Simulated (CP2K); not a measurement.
# PM3 run of SbNH3F (SMILES [NH2][SbH][F])

Aim: the energy change on altering one bond length of SbNH3F at PM3, from 2 runs. 

The calculation is run with CP2K 2026.2.

## 1. Starting point

SbNH3F: 6 atoms, total charge 0, spin state singlet. As SMILES, `[NH2][SbH][F]`. The shape comes from GFN2-xTB, which is rough for such elements, and wasn't checked as a minimum. This is one conformer, not always the lowest.

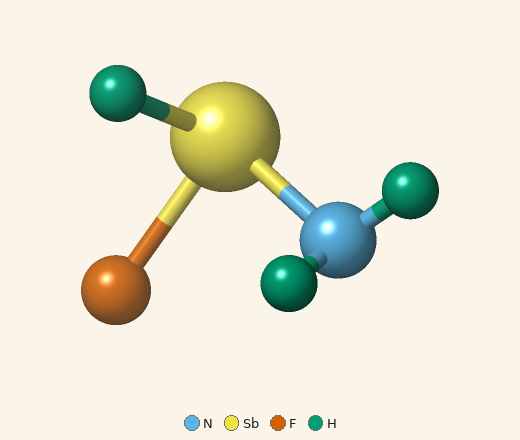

The structure, seen from a chosen angle (nitrogen blue, antimony yellow, fluorine orange, hydrogen teal).

## 2. A single-point energy at PM3

Input file molecule.xyz:

```xyz
6

N     -0.829880     0.150830    -0.590930
Sb    -0.003820    -0.093700     1.216760
F      0.815840    -1.790780     0.561490
H     -1.346990     1.011380    -0.697410
H     -0.145110     0.092760    -1.333950
H      1.509970     0.629510     0.844050
```

Input file calc.inp:

```
&FORCE_EVAL
   METHOD QUICKSTEP
   &DFT
      &QS
         METHOD PM3
         EPS_DEFAULT 1.0E-10
         &SE
            &COULOMB
               CUTOFF [angstrom] 50
               RC_RANGE [angstrom] 0
            &END COULOMB
            &EXCHANGE
               CUTOFF [angstrom] 50
               RC_RANGE [angstrom] 0
            &END EXCHANGE
         &END SE
      &END QS
      &POISSON
         PERIODIC NONE
         POISSON_SOLVER ANALYTIC
      &END POISSON
      &SCF
         SCF_GUESS ATOMIC
         EPS_SCF 1.0E-06
         MAX_SCF 150
         &DIAGONALIZATION
            ALGORITHM STANDARD
         &END DIAGONALIZATION
         &MIXING
            METHOD DIRECT_P_MIXING
            ALPHA 0.4
         &END MIXING
      &END SCF
      &PRINT
         &MOMENTS
            PERIODIC F
            REFERENCE COM
            MAX_MOMENT 1
         &END MOMENTS
         &MO ON
            ENERGIES T
            OCCUPATION_NUMBERS T
            NDIGITS 6
            &EACH
               QS_SCF 0
            &END EACH
            ADD_LAST NUMERIC
         &END MO
         &HIRSHFELD OFF
         &END HIRSHFELD
      &END PRINT
   &END DFT
   &SUBSYS
      &CELL
         ABC 18.9 18.8 18.6
         PERIODIC NONE
      &END CELL
      &TOPOLOGY
         COORD_FILE_NAME molecule.xyz
         COORD_FILE_FORMAT XYZ
         &CENTER_COORDINATES
         &END CENTER_COORDINATES
      &END TOPOLOGY
   &END SUBSYS
&END FORCE_EVAL
&GLOBAL
   PROJECT_NAME calc
   RUN_TYPE ENERGY
   PRINT_LEVEL MEDIUM
&END GLOBAL
```

Launch:

```sh
$ OMP_NUM_THREADS=1 cp2k.psmp calc.inp > calc.out
```

Output:

```text
CP2K| version string:                                       CP2K version 2026.2
[...]
 GLOBAL| Method name                                                        CP2K
[...]
 GLOBAL| Run type                                                         ENERGY
[...]
                             - Atoms:                                          6
[...]
                             - Spherical basis functions:                     15
[...]
 Number of electrons:                                                         20
[...]
     1 P_Mix/Diag. 0.40E+00    0.0     0.85181990       -25.8017327775 -2.58E+01
[...]
    17 DIIS/Diag.  0.22E-06    0.0     0.00000043       -29.3705051167 -8.33E-12
  *** SCF run converged in    17 steps ***
  Core-core repulsion energy [eV]:                            849.42034827638611
  Core Hamiltonian energy [eV]:                             -1308.21965430909449
  Two-electron integral energy [eV]:                         -680.82556551950790
  Electronic energy [eV]:                                   -1648.63243706884850
  Total energy [eV]:                                         -799.21208879246228
  Atomic reference energy [eV]:                               798.52716806600426
  Heat of formation [kcal/mol]:                               -15.79464842494995
[...]
 SE_DIPOLE| Moment [Debye]          0.66403709      -3.87710004      -1.30206636
 SE_DIPOLE| Derivative [a.u.]       0.00000000       0.00000000       0.00000000
 ENERGY| Total FORCE_EVAL ( QS ) energy [hartree]            -29.370505116736300
[...]
```

Run time: 1.3 s. Hardware: 1 thread of Intel Xeon Platinum 8259CL at 2.50GHz (Skylake/Cascade Lake), shared host; peak memory 0.19 GiB.

## 3. The distorted shape, same level

Input file molecule.xyz:

```xyz
6

N     -0.678484     0.223159    -0.628205
Sb     0.147576    -0.021371     1.179485
F      0.967236    -1.718451     0.524215
H     -1.195594     1.083709    -0.734685
H      0.006286     0.165089    -1.371225
H      1.509970     0.629510     0.844050
```

Changes to calc.inp since step 2:

```diff
@@ -1 +1,7 @@
+&GLOBAL
+   PROJECT calc
+   RUN_TYPE ENERGY
+   PRINT_LEVEL MEDIUM
+&END GLOBAL
+
 &FORCE_EVAL
@@ -3,2 +9,4 @@
    &DFT
+      CHARGE 0
+      MULTIPLICITY 1
       &QS
@@ -54,3 +62,3 @@
       &CELL
-         ABC 18.9 18.8 18.6
+         ABC [angstrom] 18.7 18.8 18.6
          PERIODIC NONE
@@ -65,6 +73 @@
 &END FORCE_EVAL
-&GLOBAL
-   PROJECT_NAME calc
-   RUN_TYPE ENERGY
-   PRINT_LEVEL MEDIUM
-&END GLOBAL
```

Launch:

```sh
$ OMP_NUM_THREADS=1 cp2k.psmp -i calc.inp -o calc.out
```

Output:

```text
CP2K| version string:                                       CP2K version 2026.2
[...]
 GLOBAL| Method name                                                        CP2K
[...]
 GLOBAL| Run type                                                         ENERGY
[...]
                             - Atoms:                                          6
[...]
                             - Spherical basis functions:                     15
[...]
 Number of electrons:                                                         20
[...]
     1 P_Mix/Diag. 0.40E+00    0.0     0.85115530       -25.7558465576 -2.58E+01
[...]
    17 DIIS/Diag.  0.23E-06    0.0     0.00000043       -29.3542723468 -8.27E-12
  *** SCF run converged in    17 steps ***
  Core-core repulsion energy [eV]:                            855.35083947619751
  Core Hamiltonian energy [eV]:                             -1308.58969408905341
  Two-electron integral energy [eV]:                         -691.06303609418001
  Electronic energy [eV]:                                   -1654.12121213614341
  Total energy [eV]:                                         -798.77037265994602
  Atomic reference energy [eV]:                               798.52716806600426
  Heat of formation [kcal/mol]:                                -5.60843161588525
[...]
 SE_DIPOLE| Moment [Debye]          0.56805337      -3.94567700      -1.39321062
 SE_DIPOLE| Derivative [a.u.]       0.00000000       0.00000000       0.00000000
 ENERGY| Total FORCE_EVAL ( QS ) energy [hartree]            -29.354272346846876
[...]
```

Wall time 1.2 s (1 thread of Intel Xeon Platinum 8259CL at 2.50GHz (Skylake/Cascade Lake), shared host); peak memory 0.18 GiB.

## 4. Outcome

At PM3:

| quantity | value |
| --- | --- |
| first shape: total energy | -29.37051 Eh |
| first shape: dipole moment | 4.14 D |
| first shape: HOMO energy | -9.98 eV |
| first shape: heat of formation | -15.8 kcal/mol |
| distorted shape: total energy | -29.35427 Eh |
| distorted shape: dipole moment | 4.22 D |
| distorted shape: HOMO energy | -9.98 eV |
| distorted shape: heat of formation | -5.6 kcal/mol |
| energy change with the Sb2–H6 bond shortened from 1.719 to 1.547 Å | 0.442 eV |

With the Sb2–H6 bond shortened from 1.719 to 1.547 Å the energy rises by 0.44 eV (42.6 kJ/mol). The first shape isn't relaxed at this level, so the change isn't measured from a minimum.
